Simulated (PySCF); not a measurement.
Run report: CH6AlNO, polarizability calculation

- system: CH6AlNO, SMILES [CH3][Al]([NH2])[OH]
- method: HF/6-31G*, RHF (PySCF 2.14.0)

The geometry comes from this level: PBE0-D4/def2-TZVP.

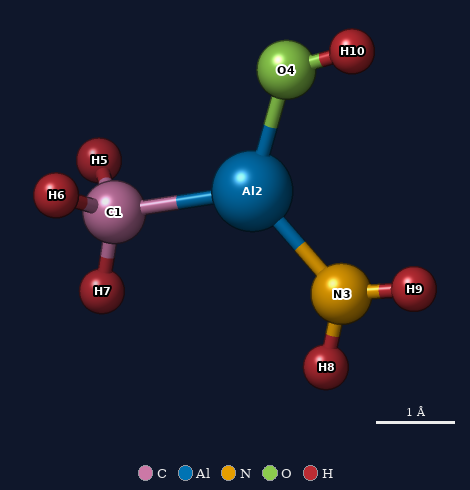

Fig. 1: The input geometry (ball-and-stick view, seen at a tilt; atoms are numbered from 1 in the order of the input). Sticks mark near contacts. Bond lengths as drawn: Al–C 1.94 Å, Al–N 1.77 Å, Al–O 1.70 Å, C–H 1.09 Å, H–N 1.01 Å and H–O 0.95 Å.

## Input file (input.py)
```python
import numpy
from pyscf import gto
from pyscf.prop.polarizability import rhf

system = gto.M(
    atom='''
C     -2.374063     2.001976    -0.150989
Al     0.680490    -0.022299    -0.290829
N      0.940139    -2.935501     1.335658
O      3.147906     1.079978    -2.030322
H     -3.076096     2.412991    -2.050920
H     -2.011991     3.824050     0.755701
H     -3.889056     1.068829     0.897053
H     -0.453156    -3.686478     2.392015
H      2.459101    -4.079919     1.359658
H      4.733575     0.239428    -2.211169
''',
    basis='6-31g*',
    spin=0,
    verbose=4,
    max_memory=40,
    unit='bohr',
    charge=0,
)

hf = system.RHF()
hf.conv_tol = 1e-08
hf.direct_scf_tol = 1e-08
hf.max_cycle = 60
hf.kernel()

energy = hf.e_tot
print('E = %.10f Eh' % energy)
pol = rhf.Polarizability(hf)
alpha = pol.polarizability()
print('isotropic polarizability %.4f bohr^3' % (numpy.trace(alpha) / 3))
alpha_w = pol.polarizability_with_freq(freq=0.0774)
beta = pol.hyper_polarizability()
```

Hardware: 1 thread of Arm Neoverse V1, 24 GiB of memory available, shared host.

Command:
```bash
OMP_NUM_THREADS=1 python input.py
```

## Output
```
PySCF version 2.14.0

[INPUT] num. atoms = 10
[INPUT] num. electrons = 40
[INPUT] charge = 0
[INPUT] spin (= nelec alpha-beta = 2S) = 0
[INPUT] symmetry False subgroup None
[INPUT] Mole.unit = bohr
[INPUT] Symbol           X                Y                Z      unit          X                Y                Z       unit  Magmom
[INPUT]  1 C     -1.256300036888   1.059400076009  -0.079899937900 AA   -2.374063000000   2.001976000000  -0.150989000000 Bohr   0.0
[INPUT]  2 Al     0.360099800259  -0.011800122626  -0.153900079075 AA    0.680490000000  -0.022299000000  -0.290829000000 Bohr   0.0
[INPUT]  3 N      0.497500133897  -1.553400231833   0.706799775183 AA    0.940139000000  -2.935501000000   1.335658000000 Bohr   0.0
[INPUT]  4 O      1.665800117318   0.571499745895  -1.074400133230 AA    3.147906000000   1.079978000000  -2.030322000000 Bohr   0.0
[INPUT]  5 H     -1.627799901802   1.276899847355  -1.085300125420 AA   -3.076096000000   2.412991000000  -2.050920000000 Bohr   0.0
[INPUT]  6 H     -1.064699785776   2.023600113419   0.399899747469 AA   -2.011991000000   3.824050000000   0.755701000000 Bohr   0.0
[INPUT]  7 H     -2.057999807192   0.565599949170   0.474700004587 AA   -3.889056000000   1.068829000000   0.897053000000 Bohr   0.0
[INPUT]  8 H     -0.239799828192  -1.950800146158   1.265799826179 AA   -0.453156000000  -3.686478000000   2.392015000000 Bohr   0.0
[INPUT]  9 H      1.301300208551  -2.159000157200   0.719500028245 AA    2.459101000000  -4.079919000000   1.359658000000 Bohr   0.0
[INPUT] 10 H      2.504900016181   0.126699841256  -1.170100244293 AA    4.733575000000   0.239428000000  -2.211169000000 Bohr   0.0

nuclear repulsion = 157.80607401981
number of shells = 38
number of NR pGTOs = 156
number of NR cGTOs = 72
basis = 6-31g*
ecp = {}

******** <class 'pyscf.scf.hf.RHF'> ********
method = RHF
initial guess = minao
damping factor = 0
level_shift factor = 0
DIIS = <class 'pyscf.scf.diis.CDIIS'>
diis_start_cycle = 1
diis_space = 8
diis_damp = 0
SCF conv_tol = 1e-08
SCF conv_tol_grad = None
SCF max_cycles = 60
direct_scf = True
direct_scf_tol = 1e-08
Set gradient conv threshold to 0.0001
Initial guess from minao.
init E= -412.702015449048
  HOMO = -0.309326428619702  LUMO = 0.0104946928246226  gap/eV = 8.70278
cycle= 1 E= -412.576265174788  delta_E= 0.126  |g|= 0.601  |ddm|= 2.51
  HOMO = -0.349592304478348  LUMO = 0.132721172065253  gap/eV = 13.12442
cycle= 2 E= -412.63962766404  delta_E= -0.0634  |g|= 0.347  |ddm|= 0.616
  HOMO = -0.391547813686035  LUMO = 0.124575433452782  gap/eV = 14.04443
cycle= 3 E= -412.662779918079  delta_E= -0.0232  |g|= 0.049  |ddm|= 0.232
  HOMO = -0.391842171218608  LUMO = 0.125643241432827  gap/eV = 14.08150
cycle= 4 E= -412.663723608709  delta_E= -0.000944  |g|= 0.00983  |ddm|= 0.0725
  HOMO = -0.388523364169837  LUMO = 0.126085134825202  gap/eV = 14.00321
cycle= 5 E= -412.663765128422  delta_E= -4.15e-05  |g|= 0.00385  |ddm|= 0.0149
  HOMO = -0.389755214352689  LUMO = 0.125832611183312  gap/eV = 14.02986
cycle= 6 E= -412.663770553862  delta_E= -5.43e-06  |g|= 0.000942  |ddm|= 0.00487
  HOMO = -0.389704152124686  LUMO = 0.125720876456917  gap/eV = 14.02543
cycle= 7 E= -412.663771161284  delta_E= -6.07e-07  |g|= 0.000208  |ddm|= 0.00242
  HOMO = -0.389709171764929  LUMO = 0.125726379728015  gap/eV = 14.02572
cycle= 8 E= -412.663771238201  delta_E= -7.69e-08  |g|= 4.78e-05  |ddm|= 0.000494
  HOMO = -0.389708583560555  LUMO = 0.125721224758351  gap/eV = 14.02556
cycle= 9 E= -412.663771117403  delta_E= 1.21e-07  |g|= 1.36e-05  |ddm|= 9.59e-05
  HOMO = -0.389707750242868  LUMO = 0.125721097306867  gap/eV = 14.02553
cycle= 10 E= -412.663771220459  delta_E= -1.03e-07  |g|= 3.4e-06  |ddm|= 2.54e-05
  HOMO = -0.389707194426868  LUMO = 0.12572130981523  gap/eV = 14.02552
cycle= 11 E= -412.663771282525  delta_E= -6.21e-08  |g|= 1.21e-06  |ddm|= 8.41e-06
  HOMO = -0.38970718977002  LUMO = 0.125721250758072  gap/eV = 14.02552
cycle= 12 E= -412.663771575756  delta_E= -2.93e-07  |g|= 1.58e-06  |ddm|= 2.37e-06
  HOMO = -0.389707180058557  LUMO = 0.12572123585969  gap/eV = 14.02552
cycle= 13 E= -412.663770862846  delta_E= 7.13e-07  |g|= 2.58e-06  |ddm|= 8.77e-07
  HOMO = -0.389707222438193  LUMO = 0.125721247223665  gap/eV = 14.02552
cycle= 14 E= -412.663771223606  delta_E= -3.61e-07  |g|= 2.05e-06  |ddm|= 5.52e-07
  HOMO = -0.389707221811133  LUMO = 0.125721278436848  gap/eV = 14.02552
cycle= 15 E= -412.663771278832  delta_E= -5.52e-08  |g|= 1.59e-06  |ddm|= 1.05e-06
  HOMO = -0.3897072101665  LUMO = 0.125721240277898  gap/eV = 14.02552
cycle= 16 E= -412.663771280094  delta_E= -1.26e-09  |g|= 1.37e-06  |ddm|= 1.04e-06
  HOMO = -0.389707148507027  LUMO = 0.125721140507998  gap/eV = 14.02552
```

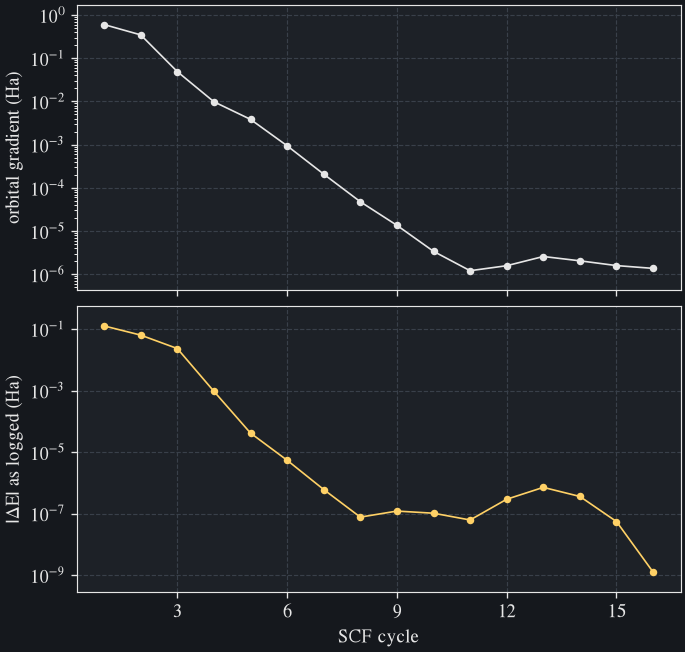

Fig. 2: Convergence of the self-consistent field: orbital gradient and size of the energy change against the SCF cycle. The residual falls almost steadily, with no more than small rises.

```
Extra cycle  E= -412.663771469165  delta_E= -1.89e-07  |g|= 9.16e-07  |ddm|= 4.1e-06
converged SCF energy = -412.663771469165
E = -412.6637714692 Eh
Isotropic polarizability 35.4823438512
Polarizability anisotropy 5.10128810074
isotropic polarizability 35.4823 bohr^3
```

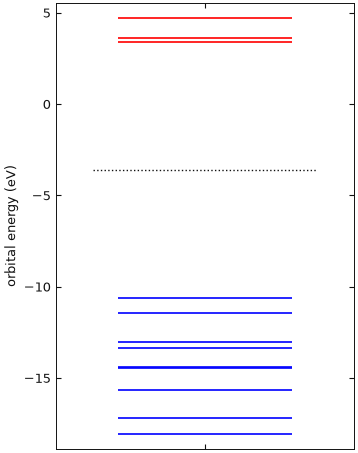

Fig. 3: Orbital energies near the frontier; the dotted line parts filled from empty levels, and levels within 0.02 eV of each other stand side by side. Highest filled −10.60 eV, lowest empty 3.42 eV, 14.02 eV apart.

## Key numbers

```csv
quantity,value
outcome,converged
total energy,−412.663771 hartree
basis functions,72
HOMO,−10.60 eV
LUMO,3.42 eV
dipole moment,2.17 D
wall time,1.9 min
peak memory,0.12 GiB
```
